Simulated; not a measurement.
# Si/GaP/CoSi2: a contact from a semiconductor to a metal

Is Si/GaP/CoSi2 a contact for electrons or for holes? The semiconductor is Si diamond(111), undoped, with its far face capped by hydrogen, and the metal is CoSi2 fluorite(111) turned by 180 degrees (type B), with GaP zinc blende(111) between them (whole bilayers). After relaxation the nearest pair at the metal is Si–Ga at 2.48 Å, along the normal. The common net has a side of 3.896 Å, which strains the semiconductor by +0.7 %, the layer between by +0.0 % and the metal by +2.8 %, against typed lattice constants near PBE's. The first steps treat the bulk crystals alone.

Calculated with an electronic-structure code; PBE DFT, plane waves, PAW files, in the first sound run; inputs show where later runs differ.

### 1. The structure

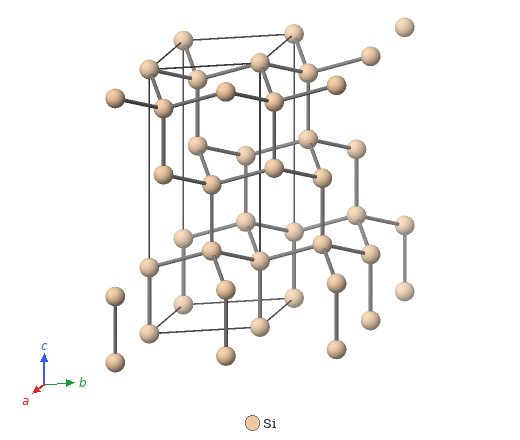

Start, viewed slightly off an axis; silicon light orange. 2×2×1 cells are drawn. Bonds to atoms that aren't drawn are left out. Some periodic images of atoms are drawn too.

Coordinates:

```cif
data_structure
_symmetry_space_group_name_H-M 'P 1'
_symmetry_Int_Tables_number 1
_cell_length_a 3.8960
_cell_length_b 3.8960
_cell_length_c 9.4261
_cell_angle_alpha 90.000
_cell_angle_beta 90.000
_cell_angle_gamma 120.000
_cell_volume 123.91
loop_
_atom_site_label
_atom_site_type_symbol
_atom_site_fract_x
_atom_site_fract_y
_atom_site_fract_z
_atom_site_occupancy
Si1 Si 0.00000 0.00000 0.00000 1
Si2 Si 0.00000 0.00000 0.25000 1
Si3 Si 0.33333 0.66667 0.33333 1
Si4 Si 0.33333 0.66667 0.58333 1
Si5 Si 0.66667 0.33333 0.66667 1
Si6 Si 0.66667 0.33333 0.91667 1
```

### 2. The strained electrode, 6 atoms

The electrode is held to the junction's net and relaxed along the normal; its spacing is used for the ideal lead layers.

Contents of input.yaml:

```yaml
crystal:
  lattice:
    - [3.896, 0.0, 0.0]
    - [-1.948, 3.3740349731, 0.0]
    - [0.0, 0.0, 9.4260920331]
  atoms:
    - { symbol: Si, position: [0.0, 0.0, 0.0] }
    - { symbol: Si, position: [0.0, 0.0, 0.25] }
    - { symbol: Si, position: [0.3333333333, 0.6666666667, 0.3333333333] }
    - { symbol: Si, position: [0.3333333333, 0.6666666667, 0.5833333333] }
    - { symbol: Si, position: [0.6666666667, 0.3333333333, 0.6666666667] }
    - { symbol: Si, position: [0.6666666667, 0.3333333333, 0.9166666667] }
kpoints:
  mp_grid: { grid: [12, 12, 3] }
scf:
  occupations: { method: fermi_dirac, width: 0.1 }
  max_iter: 150
hamiltonian:
  xc: pbe
relax:
  f_tol: 0.01
  max_steps: 40
  cell: { fix: [a, b, angles] }
```

Launch:

```console
$ dft run input.yaml --threads 8 --pin off --max-ram 24576MiB --backend cpu --events-out ev --progress --plain --runs-dir out
```

Numbers of over 12 decimals in the logs are rounded to 6 here.

What it wrote:

```text
Engine: dft, aarch64-unknown-linux-gnu
Pseudopotentials: kind: paw
Pseudopotential: Si, paw, valence charge 4, recommended cutoff 420 eV (normal), Si.paw
Functional definition: PBE
  parameter kappa = 0.804
  parameter beta = 0.066725
  exchange = pbe_x(kappa = kappa, mu = beta*pi^2/3)
  correlation = pbe_c(beta = beta)
Crystal: 6 atoms, lattice volume = 123.908 Å³
Basis set: ecut = 420 eV, 2455 PW (Γ), exchange–correlation on 54×54×128 points (8 copies of the dense FFT grid, shifted against one another)
Bands: 18, of which v1, the nominal top of the filled ones, is band 12 counted from 1 (11 counted from 0)
Symmetry: 36 space group operations
Space group: R-3m (ITA 166), of the structure as read, at distance tolerance 5.0e-5 Å
k-points: 50 of 432
Non-local potential: Si, projectors of the file, l = 0: 2, l = 1: 2, l = 2: 2
PAW form: soft (Blöchl's): semilocal exchange-correlation on the pseudo side does not see the compensation charge
PAW one-centre angular grid: Si, 110 points (default); XC on 64 Gauss nodes
Initial density: superposition of atomic densities (neutral atoms: chi_scale 0, normalization atom), corrected by the library's trained network
Initial wavefunctions: pseudopotential atomic-orbital guess
Functional: x = pbe(κ = 0.804, μ = 0.219515), c = pbe(β = 0.066725)
SCF iter   1: F=—  HF=-3814.849656 eV  |F-HF|=—  |Δ(HF+E_count)|=         —  Δρ=1.36e-3  dr2=1.64e-3  ethr=1.77e-3  ⟨swp⟩=6.7  Hψ=5617  notcnv=0
preconditioner: auto → Resta (q_TF=auto, 2.075 Å⁻¹)  ε∞=5.4  [insulator: Δε(μ)=0.706 eV  Ē_g=7.796 eV  σ=0.100 eV  W_gap=0.94  n_scr=24 (ndim 8)  ℏωp=16.3 eV  f_vac=0.000  D(μ)=0.04/eV (n_scr^D=0)  ε∞_Penn≈5.4]
SCF iter   2: F=—  HF=-3814.850536 eV  |F-HF|=—  |Δ(HF+E_count)|=   8.81e-4  Δρ=7.35e-4  dr2=5.09e-4  ethr=6.84e-6  ⟨swp⟩=2.2  Hψ=1792  notcnv=0
SCF iter   3: F=—  HF=-3814.850681 eV  |F-HF|=—  |Δ(HF+E_count)|=   1.44e-4  Δρ=8.42e-5  dr2=1.30e-5  ethr=2.12e-6  ⟨swp⟩=2.0  Hψ=1499  notcnv=0
SCF iter   4: F=—  HF=-3814.850698 eV  |F-HF|=—  |Δ(HF+E_count)|=   1.67e-5  Δρ=2.31e-5  dr2=8.79e-7  ethr=5.42e-8  ⟨swp⟩=2.0  Hψ=1499  notcnv=0
iter 5 did not close the SCF: its close was put off for the readings that it lacked (scf_convergence_deferred on its scf_iter line)
SCF iter   5: F=-3814.850699 eV  HF=-3814.850699 eV  |F-HF|=2.89e-8  |Δ(HF+E_count)|=   1.22e-6  Δρ=5.58e-6  dr2=2.17e-8  ethr=3.66e-9  ⟨swp⟩=2.0  Hψ=1500  notcnv=0
SCF iter   6: F=-3814.850699 eV  HF=-3814.850699 eV  |F-HF|=1.13e-10  |Δ(HF+E_count)|=   3.43e-8  Δρ=1.73e-6  dr2=2.54e-9  ethr=9.04e-11  ⟨swp⟩=2.2  Hψ=3003  notcnv=0
SCF 1 converged in 6 iterations: F = -3814.850699 eV  dr2 = 2.54e-9
  greatest PAW one-centre occupation: 0.632 electrons in one spin orbital (limit 2), on the Si atom at site 5 (counted from 0), in its partial waves of l = 0
relax step   1: F+E_penalty+E_count = -3814.85069881 eV  Δ(F+E_penalty+E_count) = +0.000e0 eV  max|allowed force component| = 1.299e-1 eV/Å  Δτ_max = 0.0000 Å  P = -0.792 GPa  Ω = 123.908 Å³  fix = [a, b, alpha, beta, gamma]  reactions: a -1.592, b -1.592 GPa  (6 SCF iters, dr2 threshold 1.00e-7 eV, accepted)
Crystal: 6 atoms, lattice volume = 124.025 Å³
Basis set: ecut = 420 eV, 2467 PW (Γ), exchange–correlation on 54×54×128 points (8 copies of the dense FFT grid, shifted against one another)
Initial density: handed on by an earlier stage of this run
Initial wavefunctions: those handed on with the density
iter 1 solved again at ethr=2.38e-7 eV; its pass at ethr=3.10e-3 eV (dr2=5.71e-5 eV) is discarded
SCF iter   1: F=—  HF=-3814.852713 eV  |F-HF|=—  |Δ(HF+E_count)|=         —  Δρ=2.92e-4  dr2=8.27e-5  ethr=2.38e-7  ⟨swp⟩=2.8  Hψ=5853  notcnv=0
preconditioner: auto → Resta (q_TF=auto, 2.075 Å⁻¹)  ε∞=5.4  [insulator: Δε(μ)=0.665 eV  Ē_g=7.794 eV  σ=0.100 eV  W_gap=0.92  n_scr=24 (ndim 8)  ℏωp=16.3 eV  f_vac=0.000  D(μ)=0.04/eV (n_scr^D=0)  ε∞_Penn≈5.4]
SCF iter   2: F=—  HF=-3814.852709 eV  |F-HF|=—  |Δ(HF+E_count)|=   4.03e-6  Δρ=1.61e-4  dr2=2.43e-5  ethr=2.38e-7  ⟨swp⟩=1.2  Hψ=1006  notcnv=0
SCF iter   3: F=-3814.852706 eV  HF=-3814.852706 eV  |F-HF|=9.38e-8  |Δ(HF+E_count)|=   3.46e-6  Δρ=1.16e-5  dr2=1.95e-7  ethr=2.50e-9  ⟨swp⟩=3.1  Hψ=3762  notcnv=0
SCF 2 converged in 3 iterations: F = -3814.852706 eV  dr2 = 1.95e-7
relax step   2: F+E_penalty+E_count = -3814.85270589 eV  Δ(F+E_penalty+E_count) = -2.007e-3 eV  max|allowed force component| = 3.167e-2 eV/Å  Δτ_max = 0.0033 Å  P = -0.887 GPa  Ω = 124.025 Å³  energy of the carried Pulay correction = -1.540e-5 eV  fix = [a, b, alpha, beta, gamma]  reactions: a -1.484, b -1.484 GPa  (3 SCF iters, dr2 threshold 6.00e-7 eV, accepted)
Crystal: 6 atoms, lattice volume = 124.188 Å³
Basis set: ecut = 420 eV, 2491 PW (Γ), exchange–correlation on 54×54×128 points (8 copies of the dense FFT grid, shifted against one another)
iter 1 solved again at ethr=1.07e-7 eV; its pass at ethr=3.10e-3 eV (dr2=2.57e-5 eV) is discarded
SCF iter   1: F=—  HF=-3814.852888 eV  |F-HF|=—  |Δ(HF+E_count)|=         —  Δρ=1.58e-4  dr2=3.76e-5  ethr=1.07e-7  ⟨swp⟩=2.6  Hψ=5824  notcnv=0
preconditioner: auto → Resta (q_TF=auto, 2.074 Å⁻¹)  ε∞=5.4  [insulator: Δε(μ)=0.666 eV  Ē_g=7.789 eV  σ=0.100 eV  W_gap=0.92  n_scr=24 (ndim 8)  ℏωp=16.3 eV  f_vac=0.000  D(μ)=0.04/eV (n_scr^D=0)  ε∞_Penn≈5.4]
SCF iter   2: F=—  HF=-3814.852888 eV  |F-HF|=—  |Δ(HF+E_count)|=   1.72e-7  Δρ=8.48e-5  dr2=1.10e-5  ethr=1.07e-7  ⟨swp⟩=2.0  Hψ=1430  notcnv=0
SCF iter   3: F=-3814.852886 eV  HF=-3814.852886 eV  |F-HF|=1.02e-7  |Δ(HF+E_count)|=   2.80e-6  Δρ=8.10e-6  dr2=1.31e-7  ethr=9.79e-10  ⟨swp⟩=3.6  Hψ=3867  notcnv=0
SCF 3 converged in 3 iterations: F = -3814.852886 eV  dr2 = 1.31e-7
relax step   3: F+E_penalty+E_count = -3814.85288573 eV  Δ(F+E_penalty+E_count) = -1.798e-4 eV  max|allowed force component| = 2.127e-3 eV/Å  Δτ_max = 0.0006 Å  P = -1.002 GPa  Ω = 124.188 Å³  energy of the carried Pulay correction = -3.676e-5 eV  fix = [a, b, alpha, beta, gamma]  reactions: a -1.488, b -1.488 GPa  (3 SCF iters, dr2 threshold 2.35e-7 eV, accepted)
Initial wavefunctions: pseudopotential atomic-orbital guess (no wavefunctions were taken with the density)
iter 1 solved again at ethr=5.85e-8 eV; its pass at ethr=3.10e-3 eV (dr2=1.40e-5 eV) is discarded
SCF iter   1: F=—  HF=-3814.852913 eV  |F-HF|=—  |Δ(HF+E_count)|=         —  Δρ=8.67e-6  dr2=1.39e-7  ethr=5.85e-8  ⟨swp⟩=3.1  Hψ=8279  notcnv=0
preconditioner: auto → Resta (q_TF=auto, 2.074 Å⁻¹)  ε∞=5.4  [insulator: Δε(μ)=0.670 eV  Ē_g=7.789 eV  σ=0.100 eV  W_gap=0.92  n_scr=24 (ndim 8)  ℏωp=16.3 eV  f_vac=0.000  D(μ)=0.04/eV (n_scr^D=0)  ε∞_Penn≈5.4]
SCF iter   2: F=—  HF=-3814.852925 eV  |F-HF|=—  |Δ(HF+E_count)|=   1.21e-5  Δρ=5.60e-6  dr2=5.86e-8  ethr=5.79e-10  ⟨swp⟩=2.2  Hψ=1447  notcnv=0
SCF iter   3: F=—  HF=-3814.852925 eV  |F-HF|=—  |Δ(HF+E_count)|=   8.46e-8  Δρ=9.34e-7  dr2=1.30e-9  ethr=2.44e-10  ⟨swp⟩=2.0  Hψ=1471  notcnv=0
SCF iter   4: F=—  HF=-3814.852925 eV  |F-HF|=—  |Δ(HF+E_count)|=   2.30e-9  Δρ=2.79e-7  dr2=6.00e-11  ethr=5.41e-12  ⟨swp⟩=2.0  Hψ=1498  notcnv=0
SCF iter   5: F=-3814.852925 eV  HF=-3814.852925 eV  |F-HF|=4.09e-12  |Δ(HF+E_count)|=  1.77e-10  Δρ=2.16e-8  dr2=3.29e-13  ethr=1.00e-12  ⟨swp⟩=4.0  Hψ=2909  notcnv=0
SCF 4 converged in 5 iterations: F = -3814.852925 eV  dr2 = 3.29e-13
relax step   4: F+E_penalty+E_count = -3814.85292527 eV  Δ(F+E_penalty+E_count) = -3.954e-5 eV  max|allowed force component| = 2.138e-3 eV/Å  Δτ_max = 0.0000 Å  P = -1.001 GPa  Ω = 124.188 Å³  fix = [a, b, alpha, beta, gamma]  reactions: a -1.488, b -1.488 GPa  stress off target by 2.76e-2 GPa on what of the cell is left free  SCF on the basis re-selected at this cell (its energy is not comparable with the rows above)  (5 SCF iters)
basis re-selected at this cell: Δ(F+E_penalty+E_count) = -3.954e-5 eV, ΔP = +0.001 GPa vs the last step (what re-selecting the basis moved, of the pressure what is left beyond the Pulay correction that the steps carried, after the strain that the cell walked since its last selection, with what the two solves' SCF thresholds leave and, on support functions, any second-order correction that the steps lacked; it is no m [...]
SCF converged after 5 iterations
Free energy (F): -3814.852925 eV
Harris-Foulkes:  -3814.852925 eV  (|F-HF|=4.09e-12)
Internal energy: -3814.850726 eV  (E = F + TS)
E sigma→0 (E₀):  -3814.851826 eV
Entropy (-TS):   -0.002199 eV (-0.367 meV/atom)
Fermi energy:    6.214127 eV
--- Per-component energies (eV) ---
  E_band       = 21.983057
  E_kinetic    = 239.279664
  E_local      = -170.544318  (includes V_loc(G=0)·N_el)
  E_nonlocal   = 154.825812
  E_hartree    = 45.938701
  E_xc         = -329.864581
  E_vxc        = -278.799826  (∫ρ·V_xc dr)
  E_paw        = -3076.450627  (= ΣΔE_a)
  E_vpaw       = -14.655717  (= ΣTr[D̂ρ^β])
  E_aug_tail   = 0.000039  (compensation charges beyond the density's cutoff)
  E_ewald      = -678.035416
  E_smearing   = -0.002199  (= −TS)
  E_closure    = 0.000000  (closes the sum)
  Σ components = -3814.852925   (vs F -3814.852925, Δ=0.00e0)
--- Forces (eV/Å), atoms counted from 1 ---
  atom   1  Si    -0.00000000    -0.00000000    -0.00213842
  atom   2  Si     0.00000000     0.00000000     0.00213842
  atom   3  Si    -0.00000000    -0.00000000    -0.00213842
  atom   4  Si    -0.00000000     0.00000000     0.00213842
  atom   5  Si     0.00000000    -0.00000000    -0.00213842
  atom   6  Si     0.00000000     0.00000000     0.00213842
  max |Σ_I F_I| component: 1.23e-17 eV/Å
--- Stress (GPa, compression-positive) ---
       -1.487625       0.000000       0.000000
        0.000000      -1.487625      -0.000000
        0.000000      -0.000000      -0.027560
  P = ⅓ Tr σ = -1.0009 GPa (-10.009 kbar)
--- Relaxed structure (3 steps of the walk, 3 accepted, 1 SCFs on fresh bases) ---
  F+E_penalty+E_count = -3814.85292527 eV   max|allowed force component| = 2.138e-3 eV/Å   (the final SCF, on the basis selected at the relaxed cell)
  cell:  # Å, volume = 124.1877 Å³
    - [3.896000, 0, 0]
    - [-1.948000, 3.374035, 0]
    - [0, 0, 9.447353]
  atoms:
    - { symbol: Si, position: [0, 0, -0.000417664] }
    - { symbol: Si, position: [0, 0, 0.250418] }
    - { symbol: Si, position: [0.333333, 0.666667, 0.332916] }
    - { symbol: Si, position: [0.333333, 0.666667, 0.583751] }
    - { symbol: Si, position: [0.666667, 0.333333, 0.666249] }
    - { symbol: Si, position: [0.666667, 0.333333, 0.917084] }
```

Wall time 2.7 s (8 threads of Arm Neoverse V2, shared host); peak memory 0.52 GiB; 19 s of CPU time.

The steps of the relaxation:

```csv
step,energy less that of the first step (eV),largest force component (eV/Å),pressure (GPa),volume (Å³)
1,0.0000,0.1299,-0.79,123.91
2,-0.0020,0.0317,-0.89,124.03
3,-0.0022,0.0021,-1.00,124.19
4*,-0.0022,0.0021,-1.00,124.19
```

Relaxation steps marked * repeat the geometry before them on a plane-wave basis chosen anew for their cell, so energy and pressure can jump there.

Forces are held to the 36 operations that the run works with; a distortion that breaks them can't arise in this run.

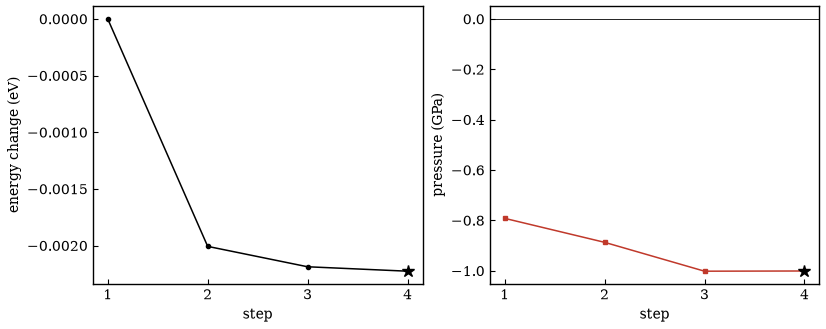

Energy and pressure along the relaxation. Stars mark steps on a basis chosen anew.

```csv
"conventional cell, symmetrised",before,after,change
a (Å),3.896,3.896,-0.0 %
b (Å),3.896,3.896,-0.0 %
c (Å),9.426,9.447,+0.2 %
volume (Å³/atom),20.65,20.70,+0.2 %
```

Final coordinates:

```xyz
6
Lattice="3.8960 0.0000 0.0000 -1.9480 3.3740 0.0000 0.0000 0.0000 9.4474" Properties=species:S:1:pos:R:3 pbc="T T T"
Si    0.0000    0.0000   -0.0039
Si    0.0000    0.0000    2.3658
Si    0.0000    2.2494    3.1452
Si    0.0000    2.2494    5.5149
Si    1.9480    1.1247    6.2943
Si    1.9480    1.1247    8.6640
```

Numbers from this step:

* free energy: -3814.8529 eV
* Fermi energy: 6.214 eV
* pressure: -1.001 GPa

The relaxation ends with a largest force component of 0.0021 eV/Å.

[end of part 1 of 6]

[Logs are printed without paths, hosts, clocks, repeated set-up lines and the standing remarks that a program may print on its own settings, such as how far it seeks lower states.]

[Hosts, paths, dates, database ids (printed as entryN), source tags and the programs' standing remarks are cut or masked in the printed files.]
